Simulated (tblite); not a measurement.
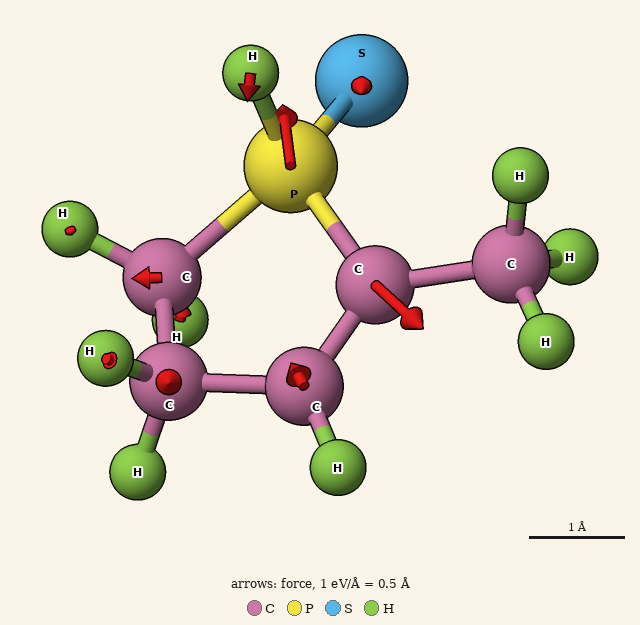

Starting geometry of C5H9PS with the computed forces as red arrows. A ball-and-stick model, seen at a tilt.

Theory: tblite 0.8.0, GFN2-xTB geometry optimisation, gas phase. 

Question: Is this structure relaxed? If not, where do the atoms go?

Answer: It isn't relaxed: the largest force vector, on the P atom, is 2.02 eV/Å. The final displacements have little in common with the starting forces (cosine between the two patterns 0.21). The energy falls by 0.167 eV in 63 geometry steps. The largest move after the best rigid fit is that of an H atom, 0.23 Å. Largest moves by element: H 0.23 Å, S 0.20 Å, P 0.10 Å, C 0.06 Å. Some distances before and after: C–P 1.767 → 1.822 Å, P–S 1.951 → 1.929 Å, H–P 1.426 → 1.405 Å, C–P 1.830 → 1.845 Å. Among the angles between lasting bonds that change: C–P–H 110.9° → 103.5°, S–P–H 109.3° → 115.0°, C–P–S 114.4° → 119.3°. The run took 0.64 s on 1 thread of Arm Neoverse N1, on a shared host.
